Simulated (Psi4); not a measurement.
# CsNa (SMILES [Na][Cs]) at wB97X/def2-TZVPPD (core potential)

Aim: the vertical ionisation energy of CsNa at wB97X/def2-TZVPPD (core potential), from 2 runs. 

The results are computed with Psi4 1.11.

2 further runs of the same task are left out: 2 set aside as unsound or not needed.

## 1. The molecule

CsNa has 2 atoms, charge 0, and is taken as a singlet. As SMILES, `[Na][Cs]`. The shape is that of a PBE0-D4/def2-TZVP optimisation.

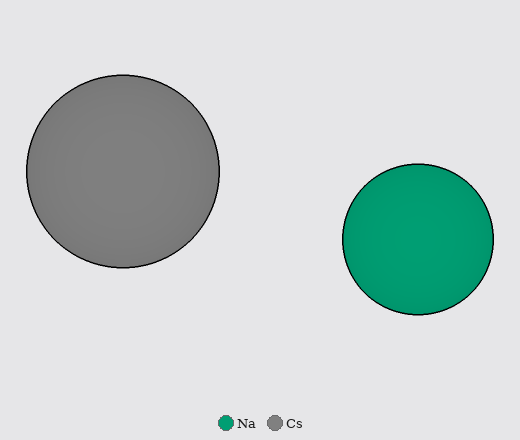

Viewed from a chosen angle; sodium teal, caesium grey.

## 2. A single-point energy at wB97X/def2-TZVPPD (core potential)

input.json reads:

```json
{
  "schema_name": "qcschema_input",
  "schema_version": 1,
  "molecule": {
    "schema_name": "qcschema_molecule",
    "schema_version": 2,
    "symbols": ["Na", "Cs"],
    "geometry": [0.0, 0.0, -0.48998709, 0.0, 0.0, 6.88920446],
    "molecular_charge": 0,
    "molecular_multiplicity": 1,
    "fix_symmetry": "c1",
    "fix_com": true,
    "fix_orientation": true
  },
  "driver": "energy",
  "model": {
    "method": "wb97x",
    "basis": "def2-TZVPPD"
  },
  "keywords": {
    "reference": "rks",
    "puream": true,
    "e_convergence": 1e-09,
    "d_convergence": 1e-08,
    "scf_type": "pk",
    "dft_radial_points": 99,
    "dft_spherical_points": 590
  }
}
```

Launch:

```sh
psi4 --qcschema input.json -n 1 --memory 2200MB
```

stdout:

```text
[...]
    !!!  WARNING: ECP capability is in beta. Please check occupations closely.  !!!
[...]
  Running in c1 symmetry.
[...]
  Nuclear repulsion =   13.416103827796691
[...]
  Multiplicity = 1
[...]
  Nalpha       = 10
  Nbeta        = 10
[...]
    Number of basis functions: 74
[...]
   @RKS iter   1:  -182.36848503697658   -4.78504e-01   2.13992e-03 DIIS/ADIIS
[...]
   @RKS iter  12:  -182.42232192438024   -1.13602e-10   7.92864e-09 DIIS
[...]
    Orbital Energies [Eh]
    ---------------------
    Doubly Occupied:
       1A    -38.476648     2A     -2.298552     3A     -1.224294
       4A     -1.224211     5A     -1.224211     6A     -1.194404
       7A     -0.646451     8A     -0.646451     9A     -0.644671
      10A     -0.154285
[...]
  @RKS Final Energy:  -182.42232192438024
   => Energetics <=
    Nuclear Repulsion Energy =             13.4161038277966913
    One-Electron Energy =                -288.0219142438895119
    Two-Electron Energy =                 104.5546932518227550
    DFT Exchange-Correlation Energy =     -12.3712047601101833
    Empirical Dispersion Energy =           0.0000000000000000
    VV10 Nonlocal Energy =                  0.0000000000000000
    Total Energy =                       -182.4223219243802419
[...]
 Multipole Moments:
 ------------------------------------------------------------------------------------
     Multipole            Electronic (a.u.)      Nuclear  (a.u.)        Total (a.u.)
 ------------------------------------------------------------------------------------
 L = 1.  Multiply by 2.5417464519 to convert [e a0] to [Debye]
 Dipole X            :          0.0000000            0.0000000            0.0000000
 Dipole Y            :          0.0000000            0.0000000            0.0000000
 Dipole Z            :        -54.4215409           56.6129822            2.1914412
 Magnitude           :                                                    2.1914412
[...]
```

The result, in JSON:

```text
{
 "driver": "energy",
 "model": {
  "method": "wb97x",
  "basis": "def2-TZVPPD"
 },
 "success": true,
 "return_result": -182.42232192438024,
 "properties": {
  "calcinfo_nbasis": 74,
  "calcinfo_nmo": 74,
  "calcinfo_nalpha": 10,
  "calcinfo_nbeta": 10,
  "calcinfo_natom": 2,
  "nuclear_repulsion_energy": 13.416103827796691,
  "return_energy": -182.42232192438024,
  "scf_one_electron_energy": -288.0219142438895,
  "scf_two_electron_energy": 104.55469325182275,
  "scf_xc_energy": -12.371204760110183,
  "scf_dipole_moment": [2.7981858626051474e-09, 7.755282230041582e-10, 2.1914412452704966],
  "scf_total_energy": -182.42232192438024,
  "scf_iterations": 12
 }
}
```

It took 14 s on 1 thread of Intel Xeon at 2.50GHz (Skylake/Cascade Lake), shared host; peak memory 0.5 GiB.

## 3. The doublet cation at the same level

csna.xyz reads:

```xyz
2
CsNa
Na     0.000000     0.000000    -0.259290
Cs     0.000000     0.000000     3.645610
```

run.py reads:

```python
import psi4

psi4.set_memory('2200 MB')
psi4.set_num_threads(1)
psi4.core.set_output_file('run.log', False)

with open('csna.xyz') as f:
    atoms = ''.join(f.readlines()[2:])
mol = psi4.geometry('1 2\n' + atoms + 'symmetry c1\nno_reorient\nno_com')

psi4.set_options({
    'reference': 'uks',
    'puream': True,
    'e_convergence': 1e-09,
    'd_convergence': 1e-08,
    'scf_type': 'pk',
    'dft_radial_points': 99,
    'dft_spherical_points': 590,
    'maxiter': 100,
})

e, wfn = psi4.energy('wb97x/def2-TZVPPD', return_wfn=True)
print('E =', round(e, 9))
for k, v in sorted(psi4.core.scalar_variables().items()):
    print(f'{k:45s} {v:18.10f}')
```

Launch:

```sh
python run.py
```

run.log:

```text
[...]
    !!!  WARNING: ECP capability is in beta. Please check occupations closely.  !!!
[...]
  Running in c1 symmetry.
[...]
  Nuclear repulsion =   13.416103832705064
[...]
  Multiplicity = 2
[...]
  Nalpha       = 10
  Nbeta        = 9
[...]
    Number of basis functions: 74
[...]
   @UKS iter   1:  -182.22628883533258   -3.36317e-01   1.59092e-03 DIIS/ADIIS
[...]
   @UKS iter  13:  -182.26964319753844   -8.55493e-12   3.78777e-09 DIIS
[...]
   @S^2 Observed:                7.502458534E-01
[...]
    Orbital Energies [Eh]
    ---------------------
    Alpha Occupied:
       1A    -38.658326     2A     -2.481603     3A     -1.406781
       4A     -1.406776     5A     -1.406776     6A     -1.346038
       7A     -0.797313     8A     -0.797050     9A     -0.797050
      10A     -0.323561
    Alpha Virtual:
      11A     -0.104301    12A     -0.092734    13A     -0.092734
      14A     -0.074818    15A     -0.063503    16A     -0.063503
      17A     -0.062039    18A     -0.054426    19A     -0.054426
      20A     -0.040549    21A     -0.040549    22A     -0.035857
      23A     -0.033166    24A     -0.020934    25A     -0.020934
[...]
  @UKS Final Energy:  -182.26964319753844
   => Energetics <=
    Nuclear Repulsion Energy =             13.4161038327050637
    One-Electron Energy =                -284.6917493251071392
    Two-Electron Energy =                 101.3471221654726406
    DFT Exchange-Correlation Energy =     -12.3411198706090115
    Empirical Dispersion Energy =           0.0000000000000000
    VV10 Nonlocal Energy =                  0.0000000000000000
    Total Energy =                       -182.2696431975384712
[...]
 Multipole Moments:
 ------------------------------------------------------------------------------------
     Multipole            Electronic (a.u.)      Nuclear  (a.u.)        Total (a.u.)
 ------------------------------------------------------------------------------------
 L = 1.  Multiply by 2.5417464519 to convert [e a0] to [Debye]
 Dipole X            :          0.0000000            0.0000000            0.0000000
 Dipole Y            :         -0.0000000            0.0000000           -0.0000000
 Dipole Z            :        -51.9104584           56.6129822            4.7025238
 Magnitude           :                                                    4.7025238
[...]
```

Standard output:

```text
E = -182.269643198
CURRENT ENERGY                                   -182.2696431975
CURRENT REFERENCE ENERGY                         -182.2696431975
DD SOLVATION ENERGY                                 0.0000000000
DFT FUNCTIONAL TOTAL ENERGY                      -182.2696431975
DFT TOTAL ENERGY                                 -182.2696431975
DFT VV10 ENERGY                                     0.0000000000
DFT XC ENERGY                                     -12.3411198706
GRID ELECTRONS ALPHA                               10.0000001993
GRID ELECTRONS BETA                                 9.0000001943
GRID ELECTRONS TOTAL                               19.0000003937
NUCLEAR REPULSION ENERGY                           13.4161038327
ONE-ELECTRON ENERGY                              -284.6917493251
PCM POLARIZATION ENERGY                             0.0000000000
PE ENERGY                                           0.0000000000
SCF ITERATION ENERGY                             -182.2696431975
SCF ITERATIONS                                     13.0000000000
SCF TOTAL ENERGY                                 -182.2696431975
TWO-ELECTRON ENERGY                               101.3471221655
XC GRID RADIAL POINTS                              99.0000000000
XC GRID SPHERICAL POINTS                          590.0000000000
XC GRID TOTAL POINTS                           111052.0000000000
```

Run time: 17 s. Hardware: 1 thread of Intel Xeon at 2.50GHz (Skylake/Cascade Lake), shared host; peak memory 0.5 GiB.

## 4. Outcome

At wB97X/def2-TZVPPD (core potential):

| quantity | value |
| --- | --- |
| singlet CsNa: total energy | -182.42232 Eh |
| singlet CsNa: dipole moment | 5.57 D |
| singlet CsNa: HOMO energy | -4.20 eV |
| singlet CsNa: LUMO energy | -0.18 eV |
| singlet CsNa: HOMO–LUMO gap | 4.01 eV |
| doublet cation: total energy | -182.26964 Eh |
| doublet cation: HOMO energy (highest over α and β) | -8.80 eV |
| doublet cation: LUMO energy (lowest over α and β) | -2.84 eV |
| doublet cation: ⟨S²⟩ | 0.750 |
| vertical ionisation energy (to the doublet cation) | 4.155 eV |

The vertical ionisation energy comes to 4.15 eV (96 kcal/mol). The negative HOMO energy of the first species, 4.20 eV, lies 0.04 eV above that difference.
